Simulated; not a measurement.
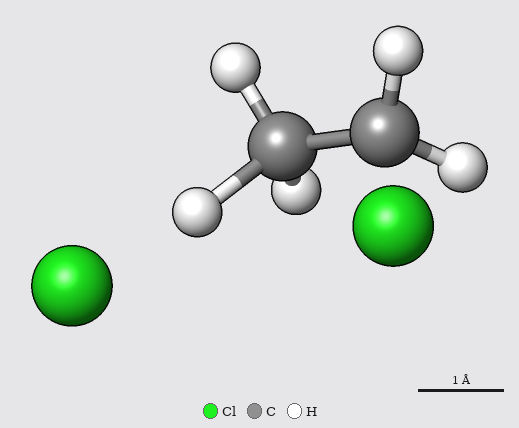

This is the input geometry for a saddle-point search of C₂H₅Cl₂ (charge −1) (coarse preliminary run). The picture is a ball-and-stick view, seen from a free direction.

The reaction that was planned forms H4–Cl5 and breaks Cl1–C2, C3–H4 (atoms numbered from 1 in input order).

Level of theory: RKS PBE0-D4/def2-SVPD.

Input file:
```yaml
crystal:
  periodic: [false, false, false]
  atoms:
    - {symbol: Cl, position_ang: [-1.316594, -0.326330, -1.953997]}
    - {symbol: C, position_ang: [-0.494036, -0.937206, -0.099396]}
    - {symbol: C, position_ang: [0.382074, 0.017472, 0.550081]}
    - {symbol: H, position_ang: [0.529792, 1.267413, -0.037803]}
    - {symbol: Cl, position_ang: [0.956865, 2.922678, -0.445281]}
    - {symbol: H, position_ang: [-0.043855, -1.846552, -0.505546]}
    - {symbol: H, position_ang: [-1.461903, -1.130780, 0.370015]}
    - {symbol: H, position_ang: [1.430799, -0.304420, 0.586951]}
    - {symbol: H, position_ang: [0.016858, 0.337724, 1.534876]}
basis:
  gaussian: {orbitals: def2-SVPD}
total_charge: -1
hamiltonian: {xc: pbe0, dispersion: d4}
saddle:
  f_tol: 0.04
  max_steps: 70
  order_check: false
  mode_guess:
    - [-0.3882, 0.2883, -0.8753]
    - [0.3882, -0.2883, 0.8753]
    - [-0.1063, -0.8998, 0.4232]
    - [0.3494, 1.8417, -0.6551]
    - [-0.2430, -0.9419, 0.2319]
    - [0.0000, 0.0000, 0.0000]
    - [0.0000, 0.0000, 0.0000]
    - [0.0000, 0.0000, 0.0000]
    - [0.0000, 0.0000, 0.0000]
```

> What does the optimiser find from here?

The search converged after 10 steps with a largest force component of 0.0013 eV/Å and a curvature of −6.30 eV/Å² along the mode that it followed. The largest move after the best rigid fit is that of Cl5, 0.28 Å. By element the largest moves are Cl 0.28 Å, H 0.16 Å, C 0.13 Å. Some distances before and after: Cl1–C2 2.119 → 2.454 Å, H4–Cl5 1.757 → 1.524 Å, C2–C3 1.449 → 1.386 Å, C3–H4 1.389 → 1.441 Å. Bond angles that change, for instance: C2–C3–H9 113.1° → 118.0°, C2–C3–H8 113.5° → 118.0°, H8–C3–H9 111.9° → 116.1°.

The structure at the end:

```xyz
9

Cl   -1.4828   -0.3141   -2.1108
C    -0.4173   -0.9431    0.0084
C     0.4031   -0.0358    0.6591
H     0.5327    1.2255   -0.0260
Cl    0.9144    2.6458   -0.4269
H    -0.0002   -1.7375   -0.6072
H    -1.4514   -1.0869    0.3155
H     1.4836   -0.2054    0.6280
H     0.0180    0.4516    1.5599
```

The end point in the same view:

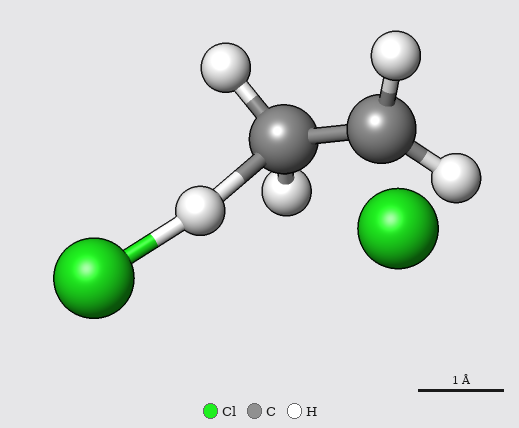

The run behind this (9 atoms in its input) took 57 s (wall time) on 4 threads (processor not recorded). The program was a development build.
